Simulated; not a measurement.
# Run report: CH₁₀BNOSi₂, nudged elastic band (part 2 of 2)

The same run, continued: CH₁₀BNOSi₂; RKS BLYP-D4/cc-pVDZ. It belongs to a series of runs on one base structure; here: band between the two ends.

Geometry of the input (Å):
```
B  2.2447  -0.4779  -1.2702
O  1.2212  0.3682  -0.9791
Si -0.3018  0.1295  -0.1794
C  -0.6542  -1.6901  0.1891
N  -1.4869  0.6791  -1.3619
Si -0.1023  1.4624  1.7741
H  3.1999  -0.0172  -1.8682
H  2.2063  -1.6518  -0.9368
H  0.1298  -2.1196  0.8439
H  -0.6865  -2.2792  -0.7499
H  -1.6292  -1.7966  0.7088
H  -1.4957  1.6840  -1.5747
H  -2.4540  0.3778  -1.1904
H  1.0277  1.0065  2.6626
H  0.1376  2.9030  1.3998
H  -1.3794  1.3991  2.5765
```

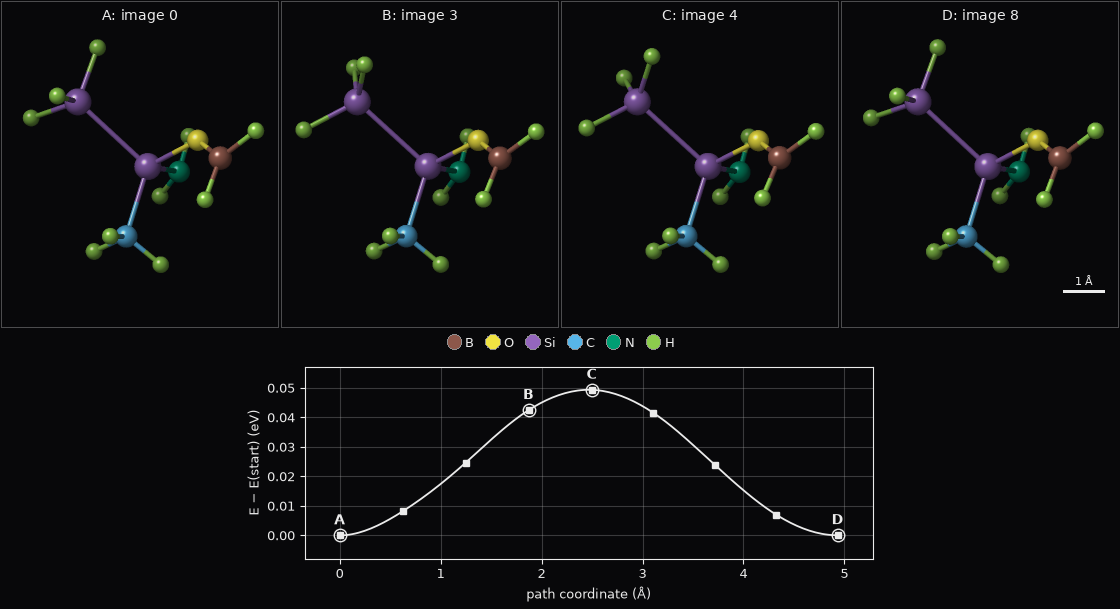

Figure 1. Images of the last band (counted from 0; ball-and-stick, seen at a tilt) above the energy along the path; the line is a cubic interpolation that uses the forces. The highest image is number 4, 0.049 eV above the start and 0.049 eV above the end (the climbing image); start and end have the same energy. The path is 4.93 Å long. The band converged in 23 iterations.

```
Total energy: -21169.26609945 eV, -777.9561801108 hartree
Atom 0 at     2.277508    -0.615564    -1.140934 Å, force    -0.001064     0.002503    -0.000719 eV/Å
Atom 1 at     1.289618     0.293454    -0.931190 Å, force    -0.001397    -0.002470     0.002320 eV/Å
Atom 2 at    -0.285039     0.164266    -0.211162 Å, force     0.003964     0.001743    -0.001493 eV/Å
Atom 3 at    -0.784019    -1.629605     0.112378 Å, force    -0.000086    -0.001514    -0.000406 eV/Å
Atom 4 at    -1.360796     0.797920    -1.454593 Å, force    -0.000451     0.000323     0.000090 eV/Å
Atom 5 at    -0.093287     1.437649     1.801251 Å, force    -0.000526     0.000326     0.000204 eV/Å
Atom 6 at     3.285951    -0.228805    -1.702372 Å, force    -0.000021     0.000220     0.000140 eV/Å
Atom 7 at     2.157219    -1.772892    -0.772345 Å, force     0.000035    -0.001452    -0.000363 eV/Å
Atom 8 at    -0.066627    -2.121449     0.798764 Å, force    -0.000306     0.000443     0.000469 eV/Å
Atom 9 at    -0.811645    -2.203375    -0.836255 Å, force     0.000049     0.000049     0.000545 eV/Å
Atom 10 at    -1.788256    -1.672679     0.583453 Å, force    -0.000467     0.000236     0.000036 eV/Å
Atom 11 at    -1.300899     1.805727    -1.645430 Å, force     0.000108    -0.000392    -0.000464 eV/Å
Atom 12 at    -2.352313     0.554898    -1.337185 Å, force     0.000169     0.000419    -0.000028 eV/Å
Atom 13 at     1.288531     2.012152     1.973459 Å, force     0.000021     0.000467    -0.000479 eV/Å
Atom 14 at    -1.080826     2.578814     1.803360 Å, force    -0.000449    -0.000414     0.000247 eV/Å
Atom 15 at    -0.397918     0.576587     3.003000 Å, force     0.000422    -0.000486    -0.000100 eV/Å
Dipole moment:    -0.572283     0.001723     0.078709 e Å
this run last wrote the band of iteration 23 to [file]
```

**The last band as extended XYZ (Å, eV, eV/Å)**
```
16
Properties=species:S:1:pos:R:3:forces:R:3 image=0 energy=-21169.31500
B     2.2447   -0.4779   -1.2702   -0.0004  -0.0026   0.0034
O     1.2212    0.3682   -0.9791    0.0028  -0.0041  -0.0019
Si   -0.3018    0.1295   -0.1794   -0.0027   0.0013  -0.0012
C    -0.6542   -1.6901    0.1891    0.0035  -0.0006   0.0008
N    -1.4869    0.6791   -1.3619   -0.0021  -0.0066  -0.0004
Si   -0.1023    1.4624    1.7741    0.0014   0.0026   0.0019
H     3.1999   -0.0172   -1.8682   -0.0035  -0.0024   0.0022
H     2.2063   -1.6518   -0.9368   -0.0007   0.0097  -0.0023
H     0.1298   -2.1196    0.8439   -0.0016   0.0001  -0.0007
H    -0.6865   -2.2792   -0.7499   -0.0007   0.0013  -0.0004
H    -1.6292   -1.7966    0.7088    0.0003  -0.0004  -0.0011
H    -1.4957    1.6840   -1.5747    0.0017   0.0012   0.0018
H    -2.4540    0.3778   -1.1904    0.0015   0.0017   0.0000
H     1.0277    1.0065    2.6626   -0.0003   0.0001  -0.0010
H     0.1376    2.9030    1.3998    0.0000  -0.0012   0.0010
H    -1.3794    1.3991    2.5765    0.0010  -0.0001  -0.0019
16
Properties=species:S:1:pos:R:3:forces:R:3 image=1 energy=-21169.30685
B     2.2482   -0.5293   -1.2662    0.0096  -0.0052  -0.0050
O     1.2640    0.3498   -0.9406    0.0055   0.0250  -0.0038
Si   -0.2813    0.1434   -0.1780   -0.0290  -0.0299   0.0073
C    -0.6765   -1.6683    0.1891    0.0243  -0.0028  -0.0171
N    -1.4360    0.7089   -1.3833    0.0092  -0.0075   0.0112
Si   -0.1116    1.4677    1.7857    0.0027   0.0213   0.0077
H     3.2412   -0.0821   -1.8120   -0.0175  -0.0121   0.0044
H     2.1383   -1.7187   -1.0127    0.0105   0.0129  -0.0007
H     0.0808   -2.1100    0.8672   -0.0046   0.0034  -0.0023
H    -0.6929   -2.2620   -0.7475   -0.0053  -0.0006   0.0043
H    -1.6669   -1.7528    0.6823   -0.0068  -0.0023   0.0029
H    -1.4425    1.7166   -1.5823   -0.0010   0.0021   0.0025
H    -2.4062    0.4012   -1.2440    0.0012   0.0002   0.0001
H     1.1837    1.2447    2.5259   -0.0186  -0.0060  -0.0059
H    -0.2168    2.9322    1.4368    0.0153  -0.0136   0.0100
H    -1.2482    1.1358    2.7237    0.0044   0.0150  -0.0156
16
Properties=species:S:1:pos:R:3:forces:R:3 image=2 energy=-21169.29037
B     2.2672   -0.5558   -1.2027   -0.0006   0.0185  -0.0003
O     1.2678    0.3298   -0.9490    0.0041  -0.0034  -0.0089
Si   -0.2860    0.1510   -0.1947   -0.0031   0.0006   0.0009
C    -0.7179   -1.6567    0.1497    0.0046   0.0020   0.0006
N    -1.4206    0.7470   -1.4018   -0.0034  -0.0150   0.0000
Si   -0.0970    1.4600    1.7842    0.0000  -0.0069   0.0001
H     3.2587   -0.1338   -1.7690    0.0015  -0.0038  -0.0019
H     2.1737   -1.7258   -0.8677   -0.0025   0.0024   0.0000
H     0.0237   -2.1206    0.8298    0.0021   0.0004  -0.0004
H    -0.7379   -2.2397   -0.7936    0.0012   0.0009   0.0005
H    -1.7145   -1.7273    0.6331    0.0001  -0.0025   0.0015
H    -1.4314    1.7584   -1.5782   -0.0016   0.0017   0.0058
H    -2.3897    0.4240   -1.2977   -0.0042   0.0021  -0.0016
H     1.3077    1.4741    2.3292   -0.0017  -0.0134   0.0129
H    -0.5172    2.8846    1.5201    0.0156   0.0030  -0.0079
H    -1.0095    0.9078    2.8523   -0.0123   0.0133  -0.0012
16
Properties=species:S:1:pos:R:3:forces:R:3 image=3 energy=-21169.27252
B     2.2729   -0.5864   -1.1727   -0.0009   0.0045  -0.0028
O     1.2853    0.3164   -0.9353   -0.0062  -0.0044  -0.0017
Si   -0.2815    0.1596   -0.2027   -0.0037   0.0038  -0.0068
C    -0.7487   -1.6419    0.1275    0.0009   0.0025  -0.0006
N    -1.3826    0.7742   -1.4333   -0.0026  -0.0062   0.0109
Si   -0.1013    1.4467    1.7988    0.0010   0.0004  -0.0001
H     3.2739   -0.1872   -1.7387    0.0016   0.0010   0.0025
H     2.1588   -1.7507   -0.8242    0.0028   0.0015  -0.0019
H    -0.0226   -2.1219    0.8131    0.0024   0.0001   0.0010
H    -0.7701   -2.2189   -0.8192    0.0014  -0.0012   0.0003
H    -1.7512   -1.6975    0.6011    0.0026  -0.0014  -0.0002
H    -1.3582    1.7855   -1.6123   -0.0015  -0.0005   0.0004
H    -2.3643    0.4921   -1.3229    0.0013   0.0001  -0.0012
H     1.3312    1.7402    2.1610    0.0018  -0.0100   0.0066
H    -0.8297    2.7600    1.6518    0.0102   0.0051  -0.0049
H    -0.7346    0.7069    2.9522   -0.0111   0.0047  -0.0014
16
Properties=species:S:1:pos:R:3:forces:R:3 image=4 energy=-21169.26564
B     2.2775   -0.6156   -1.1409   -0.0011   0.0025  -0.0007
O     1.2896    0.2935   -0.9312   -0.0014  -0.0025   0.0023
Si   -0.2850    0.1643   -0.2112    0.0040   0.0017  -0.0015
C    -0.7840   -1.6296    0.1124   -0.0001  -0.0015  -0.0004
N    -1.3608    0.7979   -1.4546   -0.0005   0.0003   0.0001
Si   -0.0933    1.4376    1.8013   -0.0005   0.0003   0.0002
H     3.2860   -0.2288   -1.7024    0.0000   0.0002   0.0001
H     2.1572   -1.7729   -0.7723    0.0000  -0.0015  -0.0004
H    -0.0666   -2.1214    0.7988   -0.0003   0.0004   0.0005
H    -0.8116   -2.2034   -0.8363    0.0000   0.0000   0.0005
H    -1.7883   -1.6727    0.5835   -0.0005   0.0002   0.0000
H    -1.3009    1.8057   -1.6454    0.0001  -0.0004  -0.0005
H    -2.3523    0.5549   -1.3372    0.0002   0.0004   0.0000
H     1.2885    2.0122    1.9735    0.0000   0.0005  -0.0005
H    -1.0808    2.5788    1.8034   -0.0004  -0.0004   0.0002
H    -0.3979    0.5766    3.0030    0.0004  -0.0005  -0.0001
16
Properties=species:S:1:pos:R:3:forces:R:3 image=5 energy=-21169.27337
B     2.2784   -0.6269   -1.1385   -0.0016   0.0020   0.0017
O     1.3040    0.2902   -0.9023   -0.0011  -0.0046  -0.0017
Si   -0.2811    0.1658   -0.2050    0.0019   0.0010  -0.0019
C    -0.7891   -1.6264    0.1148    0.0020   0.0009  -0.0011
N    -1.3390    0.8013   -1.4635    0.0002  -0.0049   0.0005
Si   -0.1066    1.4404    1.8048   -0.0002   0.0001   0.0011
H     3.2929   -0.2381   -1.6878    0.0008  -0.0016   0.0030
H     2.1408   -1.7926   -0.8043   -0.0006  -0.0023  -0.0005
H    -0.0729   -2.1212    0.8004   -0.0025   0.0004   0.0006
H    -0.8186   -2.1988   -0.8346   -0.0016   0.0010   0.0000
H    -1.7935   -1.6674    0.5858   -0.0029   0.0011  -0.0002
H    -1.2722    1.8079   -1.6583    0.0053   0.0021  -0.0006
H    -2.3329    0.5649   -1.3521    0.0011   0.0049  -0.0017
H     1.1301    2.3002    1.8086   -0.0053   0.0097  -0.0063
H    -1.3060    2.3422    1.9644   -0.0078  -0.0082   0.0065
H    -0.0572    0.5357    3.0118    0.0122  -0.0016   0.0006
16
Properties=species:S:1:pos:R:3:forces:R:3 image=6 energy=-21169.29101
B     2.2756   -0.6234   -1.1470    0.0003  -0.0054   0.0035
O     1.2991    0.2888   -0.9001    0.0045   0.0034  -0.0002
Si   -0.2837    0.1596   -0.1999   -0.0057  -0.0035   0.0048
C    -0.7876   -1.6325    0.1256   -0.0031   0.0019  -0.0008
N    -1.3432    0.7946   -1.4574    0.0025   0.0015  -0.0047
Si   -0.1076    1.4410    1.7995   -0.0001   0.0002  -0.0021
H     3.2884   -0.2257   -1.6929    0.0006  -0.0026   0.0019
H     2.1413   -1.7929   -0.8251   -0.0012  -0.0010   0.0001
H    -0.0698   -2.1229    0.8126   -0.0019  -0.0012   0.0004
H    -0.8162   -2.2079   -0.8220   -0.0015   0.0002  -0.0007
H    -1.7920   -1.6746    0.5967   -0.0004   0.0016  -0.0021
H    -1.2551    1.7962   -1.6693    0.0045   0.0017  -0.0012
H    -2.3412    0.5834   -1.3317    0.0007   0.0035   0.0006
H     0.8982    2.5515    1.6439   -0.0105   0.0123  -0.0073
H    -1.4398    2.0607    2.1445   -0.0066  -0.0132   0.0086
H     0.3107    0.5812    2.9666    0.0179   0.0006  -0.0009
16
Properties=species:S:1:pos:R:3:forces:R:3 image=7 energy=-21169.30795
B     2.2673   -0.6258   -1.1589    0.0105  -0.0076   0.0049
O     1.3002    0.2917   -0.8953   -0.0135   0.0051   0.0081
Si   -0.2825    0.1544   -0.1943    0.0071   0.0062   0.0115
C    -0.7779   -1.6376    0.1419   -0.0125  -0.0012   0.0110
N    -1.3478    0.7849   -1.4485   -0.0054  -0.0050  -0.0108
Si   -0.1081    1.4519    1.7893    0.0019  -0.0116  -0.0134
H     3.2902   -0.2262   -1.6826    0.0094   0.0035  -0.0104
H     2.1162   -1.8019   -0.8720   -0.0048  -0.0081   0.0043
H    -0.0582   -2.1195    0.8331   -0.0013  -0.0033  -0.0010
H    -0.8044   -2.2216   -0.8003    0.0009   0.0019  -0.0054
H    -1.7823   -1.6796    0.6135    0.0055   0.0020  -0.0064
H    -1.2542    1.7838   -1.6703    0.0012   0.0049   0.0010
H    -2.3460    0.5787   -1.3178    0.0007   0.0053  -0.0026
H     0.5952    2.7545    1.5118   -0.0046   0.0150  -0.0062
H    -1.4815    1.7689    2.3272   -0.0111  -0.0084   0.0094
H     0.6512    0.7205    2.8673    0.0159   0.0013   0.0061
16
Properties=species:S:1:pos:R:3:forces:R:3 image=8 energy=-21169.31493
B     2.2732   -0.6339   -1.1387   -0.0082   0.0050  -0.0031
O     1.2953    0.2826   -0.9098    0.0092  -0.0124  -0.0031
Si   -0.2826    0.1509   -0.1967   -0.0014   0.0065   0.0036
C    -0.7844   -1.6400    0.1372   -0.0008   0.0003   0.0010
N    -1.3578    0.7880   -1.4388   -0.0026  -0.0001  -0.0036
Si   -0.0937    1.4605    1.7739   -0.0040  -0.0036   0.0011
H     3.2909   -0.2438   -1.6806    0.0013  -0.0008   0.0015
H     2.1335   -1.8003   -0.8071    0.0019   0.0047   0.0007
H    -0.0736   -2.1274    0.8336    0.0002   0.0003   0.0000
H    -0.8031   -2.2214   -0.8070    0.0003   0.0005  -0.0002
H    -1.7939   -1.6782    0.5972    0.0004  -0.0004   0.0001
H    -1.2794    1.7911   -1.6463    0.0020   0.0008   0.0009
H    -2.3528    0.5610   -1.3210    0.0008  -0.0012   0.0013
H     0.2703    2.8811    1.4246    0.0001  -0.0012  -0.0012
H    -1.4144    1.4872    2.5044    0.0003   0.0016   0.0015
H     0.9495    0.9199    2.7191    0.0004   0.0002  -0.0003
```

**Key numbers**

| quantity | value |
| --- | --- |
| outcome | converged |
| highest image above the start | 0.049 eV |
| highest image above the end | 0.049 eV |
| wall time | 10 min (CPU time 21 min) |
| peak memory | 0.22 GiB |

**Notes**

Whether the highest image is a saddle point, and of what order, was not checked.

Hardware used: 2 threads of Arm Neoverse V1. The host was shared with other jobs. The program was a development build.
